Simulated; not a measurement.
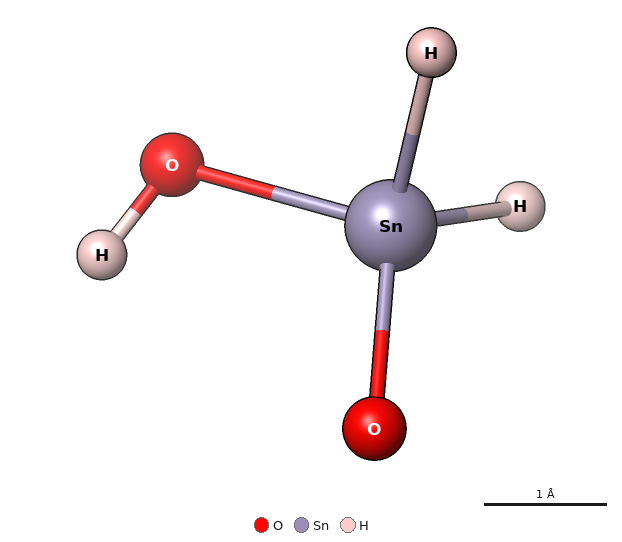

Depth is shown by fading: the farther an atom, the more it takes the colour of the background. Charge −1, singlet. The computed structure is the end point of a PBE0-D4/def2-TZVPD optimisation. No frequency run is at hand to confirm it as a minimum. Masses are those of the most abundant isotopes; constants are for the rigid equilibrium geometry.

### What kind of rotor is it, and what are its rotational constants in cm⁻¹?

An asymmetric top (Cs): A = 0.404, B = 0.191, C = 0.138 cm⁻¹. Ray's parameter κ is −0.60, nearer the prolate limit.

The PBE0-D4/def2-TZVPD relaxation behind this (6 atoms in its input) took 21 s of wall time on 2 threads of Arm Neoverse V2. The host was shared, and the program was a development build.
